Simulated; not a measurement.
# Single-point calculation, with input and output: Hf32O63Cl (charge +2) (part 1 of 2)

The run: single-point calculation of Hf32O63Cl (defect cell, 96 atoms in the cell, total charge +2). Method and program: DFT, r2SCAN, PAW, plane waves.

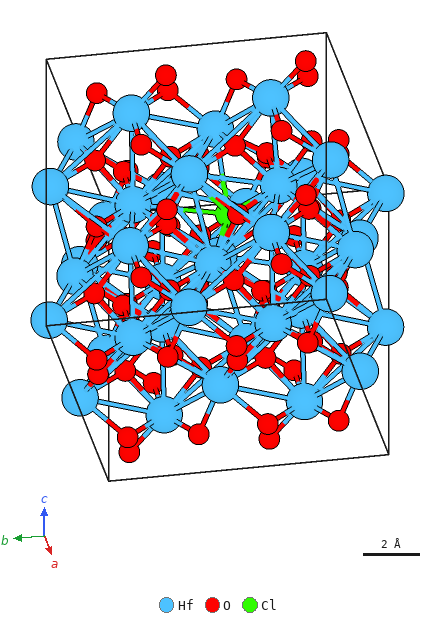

Fig. 1: The structure (ball-and-stick view of the cell of the calculation, seen at an oblique angle).

**The input**
```yaml
crystal:
  lattice:
    - [10.192033, 0.000000, -0.028122]
    - [0.000000, 10.353053, 0.000000]
    - [-1.730651, 0.000000, 10.398275]
  atoms:
    - { symbol: Hf, position: [0.138551, 0.020288, 0.104283] }
    - { symbol: Hf, position: [0.135318, 0.015254, 0.602837] }
    - { symbol: Hf, position: [0.137848, 0.521240, 0.102011] }
    - { symbol: Hf, position: [0.140024, 0.520127, 0.603593] }
    - { symbol: Hf, position: [0.638385, 0.021294, 0.104270] }
    - { symbol: Hf, position: [0.638304, 0.022619, 0.603709] }
    - { symbol: Hf, position: [0.638707, 0.520486, 0.103172] }
    - { symbol: Hf, position: [0.667059, 0.533313, 0.604948], spin: 0.2 }
    - { symbol: Hf, position: [0.360138, 0.270516, 0.146232] }
    - { symbol: Hf, position: [0.347158, 0.247802, 0.654315], spin: 0.2 }
    - { symbol: Hf, position: [0.360623, 0.770432, 0.144626] }
    - { symbol: Hf, position: [0.364894, 0.770788, 0.644391] }
    - { symbol: Hf, position: [0.860476, 0.269931, 0.145145] }
    - { symbol: Hf, position: [0.862530, 0.270422, 0.646316] }
    - { symbol: Hf, position: [0.860091, 0.770520, 0.145070] }
    - { symbol: Hf, position: [0.864768, 0.776780, 0.647335] }
    - { symbol: Hf, position: [0.356593, 0.484537, 0.387810], spin: 0.2 }
    - { symbol: Hf, position: [0.361013, 0.476481, 0.896082] }
    - { symbol: Hf, position: [0.361688, 0.977720, 0.395020] }
    - { symbol: Hf, position: [0.362018, 0.974437, 0.898328] }
    - { symbol: Hf, position: [0.864183, 0.478218, 0.392033] }
    - { symbol: Hf, position: [0.861756, 0.478531, 0.897485] }
    - { symbol: Hf, position: [0.857725, 0.980001, 0.393546] }
    - { symbol: Hf, position: [0.859858, 0.979526, 0.896281] }
    - { symbol: Hf, position: [0.138688, 0.227484, 0.353907] }
    - { symbol: Hf, position: [0.136216, 0.228963, 0.857646] }
    - { symbol: Hf, position: [0.136764, 0.730829, 0.352888] }
    - { symbol: Hf, position: [0.140439, 0.727526, 0.852450] }
    - { symbol: Hf, position: [0.637860, 0.231064, 0.354454] }
    - { symbol: Hf, position: [0.637289, 0.229132, 0.855323] }
    - { symbol: Hf, position: [0.638200, 0.729527, 0.352792] }
    - { symbol: Hf, position: [0.639604, 0.729613, 0.853645] }
    - { symbol: O, position: [0.035509, 0.168136, 0.169780] }
    - { symbol: O, position: [0.036686, 0.168411, 0.669919] }
    - { symbol: O, position: [0.035016, 0.669014, 0.169031] }
    - { symbol: O, position: [0.037225, 0.669227, 0.668262] }
    - { symbol: O, position: [0.534923, 0.170161, 0.170566] }
    - { symbol: O, position: [0.532832, 0.174932, 0.667526] }
    - { symbol: O, position: [0.535324, 0.668504, 0.169307] }
    - { symbol: O, position: [0.550507, 0.682493, 0.664057] }
    - { symbol: O, position: [0.462904, 0.421037, 0.083167] }
    - { symbol: O, position: [0.464515, 0.918530, 0.081351] }
    - { symbol: O, position: [0.462170, 0.923789, 0.581699] }
    - { symbol: O, position: [0.964143, 0.418252, 0.079963] }
    - { symbol: O, position: [0.964327, 0.419913, 0.579637] }
    - { symbol: O, position: [0.964109, 0.917951, 0.079704] }
    - { symbol: O, position: [0.962001, 0.920896, 0.577381] }
    - { symbol: O, position: [0.463439, 0.333064, 0.335780] }
    - { symbol: O, position: [0.455446, 0.313775, 0.845399] }
    - { symbol: O, position: [0.463420, 0.829158, 0.330243] }
    - { symbol: O, position: [0.463821, 0.826591, 0.831684] }
    - { symbol: O, position: [0.965285, 0.330180, 0.328944] }
    - { symbol: O, position: [0.963223, 0.329486, 0.831526] }
    - { symbol: O, position: [0.962519, 0.831087, 0.330092] }
    - { symbol: O, position: [0.968406, 0.835013, 0.828781] }
    - { symbol: O, position: [0.033473, 0.080771, 0.418816] }
    - { symbol: O, position: [0.033969, 0.081334, 0.921470] }
    - { symbol: O, position: [0.039117, 0.578017, 0.417703] }
    - { symbol: O, position: [0.035859, 0.580895, 0.919154] }
    - { symbol: O, position: [0.534908, 0.081784, 0.419220] }
    - { symbol: O, position: [0.537146, 0.075945, 0.918204] }
    - { symbol: O, position: [0.539324, 0.578818, 0.423938] }
    - { symbol: O, position: [0.537008, 0.576490, 0.915248] }
    - { symbol: O, position: [0.222774, 0.380200, 0.239516] }
    - { symbol: O, position: [0.219524, 0.375122, 0.741267] }
    - { symbol: O, position: [0.223549, 0.878500, 0.239670] }
    - { symbol: O, position: [0.225456, 0.875939, 0.739037] }
    - { symbol: O, position: [0.723920, 0.378619, 0.239593] }
    - { symbol: O, position: [0.725900, 0.383599, 0.740256] }
    - { symbol: O, position: [0.722190, 0.878893, 0.239727] }
    - { symbol: O, position: [0.726031, 0.882199, 0.741647] }
    - { symbol: O, position: [0.276216, 0.128131, 0.010869] }
    - { symbol: O, position: [0.272205, 0.122891, 0.509801] }
    - { symbol: O, position: [0.277218, 0.627878, 0.008019] }
    - { symbol: O, position: [0.275902, 0.631546, 0.505815] }
    - { symbol: O, position: [0.775306, 0.128913, 0.009206] }
    - { symbol: O, position: [0.775184, 0.131665, 0.508859] }
    - { symbol: O, position: [0.776131, 0.628536, 0.008379] }
    - { symbol: O, position: [0.787031, 0.636043, 0.505646] }
    - { symbol: O, position: [0.276459, 0.121198, 0.260942] }
    - { symbol: O, position: [0.271198, 0.113593, 0.762756] }
    - { symbol: O, position: [0.275993, 0.621489, 0.256817] }
    - { symbol: O, position: [0.277423, 0.618997, 0.758010] }
    - { symbol: O, position: [0.775148, 0.121543, 0.258975] }
    - { symbol: O, position: [0.774033, 0.122966, 0.758821] }
    - { symbol: O, position: [0.775935, 0.620187, 0.258101] }
    - { symbol: O, position: [0.786337, 0.624971, 0.760597] }
    - { symbol: O, position: [0.230524, 0.367008, 0.490360], spin: 0.2 }
    - { symbol: O, position: [0.222535, 0.370297, 0.991683] }
    - { symbol: O, position: [0.223334, 0.870144, 0.489800] }
    - { symbol: O, position: [0.223742, 0.869413, 0.990276] }
    - { symbol: O, position: [0.724515, 0.375379, 0.490697] }
    - { symbol: O, position: [0.722891, 0.369981, 0.990105] }
    - { symbol: O, position: [0.721228, 0.873323, 0.490450] }
    - { symbol: O, position: [0.723448, 0.870471, 0.990638] }
    - { symbol: Cl, position: [0.453008, 0.450877, 0.629034], spin: 0.2 }
  symmetry: { detect: false }
kpoints:
  mp_grid: { grid: [1, 1, 1], shift: [0.25, 0.25, 0.25] }
hamiltonian:
  xc: r2scan
total_charge: 2
magnetization:
  spin_polarized: true
scf:
  occupations: { method: fermi_dirac, width: 0.01 }
output:
  forces: true
  eigenvalues: true
  populations: true
  charged_corrections: { epsilon: 18 }
  eigenstates: { kpoints: [[0.25, 0.25, 0.25]], e_range: [-6.0, 6.0], localisation: true }
```

Launch command:
```bash
dft run in.yaml --threads 4 --pin off --max-ram 42750MiB --runs-dir r --events-out ev --progress --plain --backend cuda --devices 0, --max-vram 37GiB
```

**Output**
```
Pseudopotentials: kind: paw
Functional definition: r2SCAN
  parameter k0 = 0.174
  parameter k1 = 0.065
  parameter a1 = 4.9479
  exchange = r2scan_x(k0 = k0, k1 = k1, a1 = a1)
  correlation = r2scan_c
Crystal: 96 atoms, lattice volume = 1096.708 Å³
Basis set: ecut = 500 eV, 27823 PW (Γ), exchange–correlation on 300×320×320 points (64 copies of the dense FFT grid, shifted against one another)
Bands: 730, of which v1, the nominal top of the filled ones, is band 608 counted from 1 (607 counted from 0)
Symmetry: 1 space group operations
k-points: 1
Non-local potential: Hf, projectors of the file, l = 0: 3, l = 1: 2, l = 2: 2, l = 3: 3
Non-local potential: O, projectors of the file, l = 0: 2, l = 1: 2, l = 2: 1
Non-local potential: Cl, projectors of the file, l = 0: 2, l = 1: 2, l = 2: 2
PAW form: soft (Blöchl's): semilocal exchange-correlation on the pseudo side does not see the compensation charge
PAW frozen core: Hf, regenerated for the run's functional (the file was generated under x = pbe(κ = 0.804, μ = 0.2195149727645171), c = pbe(β = 0.06672455060314922))
PAW frozen core: O, regenerated for the run's functional (the file was generated under x = pbe(κ = 0.804, μ = 0.2195149727645171), c = pbe(β = 0.06672455060314922))
PAW frozen core: Cl, regenerated for the run's functional (the file was generated under x = pbe(κ = 0.804, μ = 0.2195149727645171), c = pbe(β = 0.06672455060314922))
PAW one-centre angular grid: Hf, 974 points (default); XC on 160 Gauss nodes
PAW one-centre angular grid: O, 302 points (default); XC on 160 Gauss nodes
PAW one-centre angular grid: Cl, 302 points (default); XC on 160 Gauss nodes
Initial density: superposition of atomic densities (chi_scale 0.1, normalization cell, long waves kept (reshape's long-wave potential 0.04 eV rms))
Starting moments: Σ|m| = 1 μB on 5 of 96 sites
Initial wavefunctions: pseudopotential atomic-orbital guess
Functional: x = r2scan, c = r2scan; τ floored in thin density (d = 2e-4 eV/Å³)
SCF iter   1: F=—  HF=-540605.819712 eV  |F-HF|=—  |Δ(HF+E_count)|=         —  Δρ=4.64e-2 (↑4.41e-2 ↓4.64e-2)  dr2=8.61e1  dr2_τ=1.47e0  dr2_m=2.50e-1  M=0.997 μB ∫|m|=1.049 μB  β_m=0.30  ethr=3.10e-3  ⟨swp⟩=6.0  Hψ=4406  notcnv=0  defer=196
preconditioner: auto → Resta (q_TF=auto, 2.775 Å⁻¹)  ε∞=4.6  [insulator: Δε(μ)=0.105 eV  Ē_g=19.917 eV  σ=0.010 eV  W_gap=0.99  n_scr=410 (ndim 8)  ℏωp=38.0 eV  f_vac=0.006  D(μ)=1.19/eV (n_scr^D=0)  ε∞_Penn≈4.6]
spin=Collinear: Resta preconditioning applied to the charge; magnetization (m = ρ↑ − ρ↓) channel mixes plain (no charge-response kernel on spin).
SCF iter   2: F=—  HF=-540594.184799 eV  |F-HF|=—  |Δ(HF+E_count)|=    1.16e1  Δρ=3.13e-2 (↑2.98e-2 ↓3.13e-2)  dr2=3.73e1  dr2_τ=5.42e-1  dr2_m=1.79e-1  M=0.910 μB ∫|m|=0.974 μB  β_m=0.30  ethr=3.10e-3  ⟨swp⟩=2.0  Hψ=2524  notcnv=0  defer=234  κ⁻¹=1.0e0(r=1)
SCF iter   3: F=—  HF=-540590.555938 eV  |F-HF|=—  |Δ(HF+E_count)|=    3.63e0  Δρ=1.58e-2 (↑1.47e-2 ↓1.58e-2)  dr2=1.06e1  dr2_τ=1.90e-1  dr2_m=6.49e-2  M=0.046 μB ∫|m|=0.218 μB  β_m=0.30  ethr=3.07e-3  ⟨swp⟩=3.0  Hψ=2906  notcnv=0  defer=234  κ⁻¹=1.9e-1(r=2)
SCF iter   4: F=—  HF=-540589.639439 eV  |F-HF|=—  |Δ(HF+E_count)|=   9.16e-1  Δρ=9.05e-3 (↑8.48e-3 ↓9.05e-3)  dr2=3.59e0  dr2_τ=4.19e-2  dr2_m=3.42e-2  M=0.357 μB ∫|m|=0.438 μB  β_m=0.30  ethr=8.71e-4  ⟨swp⟩=2.0  Hψ=2132  notcnv=0  defer=234  κ⁻¹=6.4e-2(r=3)
SCF iter   5: F=—  HF=-540589.491607 eV  |F-HF|=—  |Δ(HF+E_count)|=   1.48e-1  Δρ=6.63e-3 (↑4.56e-3 ↓6.63e-3)  dr2=1.40e0  dr2_τ=3.43e-2  dr2_m=7.09e-2  M=0.909 μB ∫|m|=0.960 μB  β_m=0.30  ethr=2.96e-4  ⟨swp⟩=3.5  Hψ=2686  notcnv=0  defer=234  κ⁻¹=6.0e-3(r=4)
SCF iter   6: F=—  HF=-540589.647876 eV  |F-HF|=—  |Δ(HF+E_count)|=   1.56e-1  Δρ=4.93e-3 (↑3.49e-3 ↓4.93e-3)  dr2=1.06e0  dr2_τ=2.55e-2  dr2_m=2.26e-2  M=0.198 μB ∫|m|=0.380 μB  β_m=0.30  ethr=1.15e-4  ⟨swp⟩=2.5  Hψ=1915  notcnv=0  defer=234  κ⁻¹=3.8e-3(r=5)
SCF iter   7: F=—  HF=-540589.644544 eV  |F-HF|=—  |Δ(HF+E_count)|=   3.33e-3  Δρ=3.17e-3 (↑2.59e-3 ↓3.17e-3)  dr2=2.72e-1  dr2_τ=1.24e-2  dr2_m=2.19e-2  M=0.889 μB ∫|m|=0.948 μB  β_m=0.30  ethr=8.72e-5  ⟨swp⟩=3.0  Hψ=1274  notcnv=0  defer=234  κ⁻¹=1.5e-3(r=6)
SCF iter   8: F=—  HF=-540589.673887 eV  |F-HF|=—  |Δ(HF+E_count)|=   2.93e-2  Δρ=3.94e-3 (↑1.19e-3 ↓3.94e-3)  dr2=5.41e-1  dr2_τ=8.96e-3  dr2_m=2.75e-2  M=0.569 μB ∫|m|=0.733 μB  β_m=1.20  ethr=2.24e-5  ⟨swp⟩=3.0  Hψ=2325  notcnv=0  defer=234
Mixer restart at iter 8: flushing history
spin-set hold released at iteration 8 (site moments contracting): the magnetisation degrees of freedom join the quasi-Newton model from the next iteration; the mixer history was flushed
SCF iter   9: F=—  HF=-540589.676341 eV  |F-HF|=—  |Δ(HF+E_count)|=   2.45e-3  Δρ=5.12e-3 (↑8.88e-4 ↓5.12e-3)  dr2=6.45e-1  dr2_τ=1.50e-2  dr2_m=6.36e-2  M=0.814 μB ∫|m|=0.975 μB  β_m=1.20  ethr=2.24e-5  ⟨swp⟩=4.0  Hψ=2114  notcnv=0  defer=234  κ⁻¹=1.0e0(r=1)
SCF iter  10: F=—  HF=-540589.672363 eV  |F-HF|=—  |Δ(HF+E_count)|=   3.98e-3  Δρ=1.21e-3 (↑7.92e-4 ↓1.21e-3)  dr2=4.14e-2  dr2_τ=7.01e-4  dr2_m=5.37e-3  M=0.997 μB ∫|m|=1.125 μB  β_m=0.88  ethr=2.24e-5  ⟨swp⟩=3.0  Hψ=1692  notcnv=0  defer=234  κ⁻¹=1.5e-3(r=2)
SCF iter  11: F=—  HF=-540589.667665 eV  |F-HF|=—  |Δ(HF+E_count)|=   4.70e-3  Δρ=9.72e-4 (↑4.83e-4 ↓9.72e-4)  dr2=1.87e-2  dr2_τ=3.31e-4  dr2_m=3.64e-3  M=0.999 μB ∫|m|=1.176 μB  β_m=1.20  ethr=3.41e-6  ⟨swp⟩=1.5  Hψ=1231  notcnv=0  defer=234  κ⁻¹=6.0e-4(r=3)
SCF iter  12: F=—  HF=-540589.665970 eV  |F-HF|=—  |Δ(HF+E_count)|=   1.70e-3  Δρ=7.35e-4 (↑3.69e-4 ↓7.35e-4)  dr2=3.25e-2  dr2_τ=2.34e-4  dr2_m=6.05e-4  M=1.000 μB ∫|m|=1.266 μB  β_m=1.20  ethr=1.54e-6  ⟨swp⟩=2.0  Hψ=2292  notcnv=0  defer=234  κ⁻¹=2.7e-4(r=4)
SCF iter  13: F=—  HF=-540589.672143 eV  |F-HF|=—  |Δ(HF+E_count)|=   6.17e-3  Δρ=4.59e-4 (↑4.06e-4 ↓4.59e-4)  dr2=1.26e-3  dr2_τ=1.08e-4  dr2_m=1.66e-3  M=1.000 μB ∫|m|=1.314 μB  β_m=1.20  ethr=1.54e-6  ⟨swp⟩=2.0  Hψ=1278  notcnv=0  defer=234  κ⁻¹=2.7e-4(r=5)
SCF iter  14: F=—  HF=-540589.666266 eV  |F-HF|=—  |Δ(HF+E_count)|=   5.88e-3  Δρ=3.12e-4 (↑2.36e-4 ↓3.12e-4)  dr2=2.32e-3  dr2_τ=5.04e-5  dr2_m=5.18e-4  M=1.000 μB ∫|m|=1.298 μB  β_m=1.20  ethr=1.04e-7  ⟨swp⟩=2.0  Hψ=2640  notcnv=0  defer=234  κ⁻¹=3.8e-5(r=6)
SCF iter  15: F=—  HF=-540589.672164 eV  |F-HF|=—  |Δ(HF+E_count)|=   5.90e-3  Δρ=9.40e-5 (↑9.40e-5 ↓8.84e-5)  dr2=2.36e-4  dr2_τ=3.62e-6  dr2_m=4.33e-5  M=1.000 μB ∫|m|=1.274 μB  β_m=1.20  ethr=1.04e-7  ⟨swp⟩=2.0  Hψ=2186  notcnv=0  defer=234  κ⁻¹=9.0e-6(r=7)
SCF iter  16: F=—  HF=-540589.666911 eV  |F-HF|=—  |Δ(HF+E_count)|=   5.25e-3  Δρ=1.01e-4 (↑5.32e-5 ↓1.01e-4)  dr2=2.87e-4  dr2_τ=4.04e-6  dr2_m=3.33e-5  M=1.000 μB ∫|m|=1.277 μB  β_m=1.20  ethr=1.94e-8  ⟨swp⟩=2.0  Hψ=2154  notcnv=0  defer=234  κ⁻¹=5.3e-6(r=8)
SCF iter  17: F=—  HF=-540589.666922 eV  |F-HF|=—  |Δ(HF+E_count)|=   1.04e-5  Δρ=7.18e-5 (↑4.59e-5 ↓7.18e-5)  dr2=1.21e-4  dr2_τ=2.44e-6  dr2_m=2.47e-5  M=1.000 μB ∫|m|=1.274 μB  β_m=1.20  ethr=1.94e-8  ⟨swp⟩=1.5  Hψ=1643  notcnv=0  defer=234  κ⁻¹=2.3e-5(r=8)
SCF iter  18: F=—  HF=-540589.671637 eV  |F-HF|=—  |Δ(HF+E_count)|=   4.72e-3  Δρ=2.32e-5 (↑1.09e-5 ↓2.32e-5)  dr2=1.16e-5  dr2_τ=2.36e-7  dr2_m=1.47e-6  M=1.000 μB ∫|m|=1.277 μB  β_m=1.20  ethr=9.96e-9  ⟨swp⟩=2.0  Hψ=2313  notcnv=0  defer=234  κ⁻¹=1.3e-5(r=8)
SCF iter  19: F=—  HF=-540589.671648 eV  |F-HF|=—  |Δ(HF+E_count)|=   1.03e-5  Δρ=1.63e-5 (↑8.76e-6 ↓1.63e-5)  dr2=6.79e-6  dr2_τ=1.11e-7  dr2_m=5.58e-7  M=1.000 μB ∫|m|=1.277 μB  β_m=1.20  ethr=9.56e-10  ⟨swp⟩=2.0  Hψ=1857  notcnv=0  defer=234  κ⁻¹=8.4e-6(r=8)
SCF iter  20: F=—  HF=-540589.671656 eV  |F-HF|=—  |Δ(HF+E_count)|=   8.30e-6  Δρ=1.03e-5 (↑5.87e-6 ↓1.03e-5)  dr2=2.89e-6  dr2_τ=4.28e-8  dr2_m=2.12e-7  M=1.000 μB ∫|m|=1.276 μB  β_m=1.20  ethr=5.59e-10  ⟨swp⟩=2.0  Hψ=2442  notcnv=0  defer=234  κ⁻¹=3.5e-6(r=8)
SCF iter  21: F=—  HF=-540589.671660 eV  |F-HF|=—  |Δ(HF+E_count)|=   4.20e-6  Δρ=2.92e-6 (↑1.46e-6 ↓2.92e-6)  dr2=2.60e-7  dr2_τ=3.16e-9  dr2_m=1.76e-8  M=1.000 μB ∫|m|=1.275 μB  β_m=1.20  ethr=2.38e-10  ⟨swp⟩=2.0  Hψ=2442  notcnv=0  defer=234  κ⁻¹=7.6e-6(r=8)
SCF iter  22: F=-540589.671660 eV  HF=-540589.671660 eV  |F-HF|=2.82e-8  |Δ(HF+E_count)|=   5.70e-9  Δρ=8.12e-7 (↑7.59e-7 ↓8.12e-7)  dr2=2.55e-8  dr2_τ=3.96e-10  dr2_m=3.58e-10  M=1.000 μB ∫|m|=1.275 μB  ethr=8.23e-12  ⟨swp⟩=11.0  Hψ=6677  notcnv=0
SCF 1 converged in 22 iterations: F = -540589.671660 eV  dr2 = 2.55e-8
  greatest PAW one-centre occupation: 0.999 electrons in one spin orbital (limit 2), on the Hf atom at site 1 (counted from 0), in its partial waves of l = 3
```

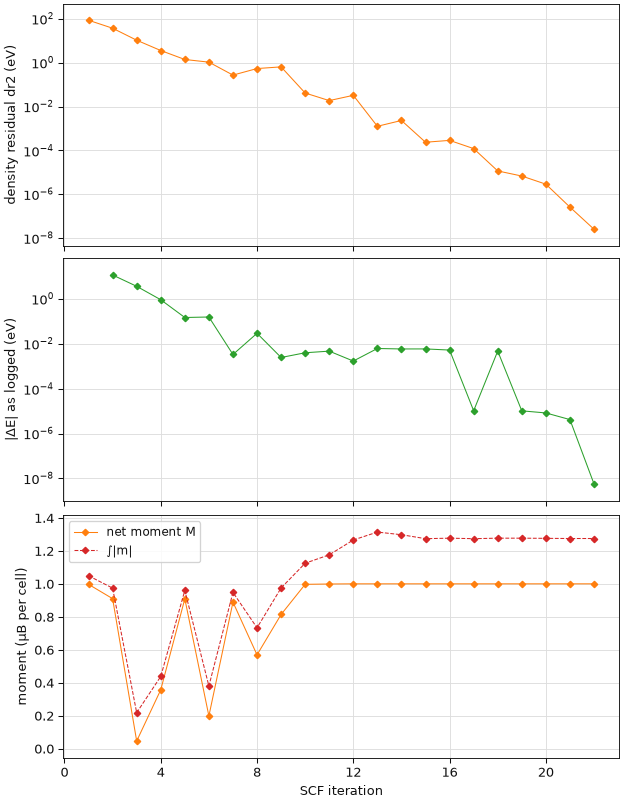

Fig. 2: Convergence of the self-consistent field: density residual dr2, size of the energy change and magnetic moment against the SCF iteration. The residual falls almost steadily, with no more than small rises. The net moment starts and ends at 1.0 μB per cell, with excursions between 0.0 and 1.0 on the way.

```
this state was not tested for a lower state beside it, because the mixer in use, unlike msr1, does not test its closes by its own steps (another_mixer; see scf.mixing.algorithm and scf.lower_state_search)
NSCF: frozen V_eff on 1 k-points
SCF converged after 22 iterations
Magnetization: 1.0000 μB (608.0000 up, 607.0000 down)
Absolute magnetization: 1.2826 μB (∫|ρ↑−ρ↓|, with the PAW one-centre terms)
Spin contamination: 0.0018 ħ² per cell (⟨S²⟩ above its minimum at these occupations)
Per-site moments (μB) at R_I (Å): [(-0.001586286328871596, 0.8418072806962966), (-0.001082366326610903, 0.8238112775647666), (-0.0013952893827261542, 0.8438981580898605), (-0.0012255056529618244, 0.8437307944482605), (-0.0013120518558689229, 0.8441356623632462), (-0.0004952698339542618, 0.8437980638774555), (-0.0014411076273080357, 0.8442613487031166), (-0.0004703781375002745, 0.8402566133518748),
Free energy (F): -540589.671660 eV
Harris-Foulkes:  -540589.671660 eV  (|F-HF|=2.82e-8)
Internal energy: -540589.660728 eV  (E = F + TS)
E sigma→0 (E₀):  -540589.666194 eV
Entropy (-TS):   -0.010932 eV (-0.114 meV/atom)
Fermi energy:    13.983416 eV
```

Run time: a run of the r2SCAN single point behind this (96 atoms in its input) took 22 s on one NVIDIA H100 GPU, with 4 threads of AMD EPYC 7R13. The host was shared with other jobs. The program was a development build.
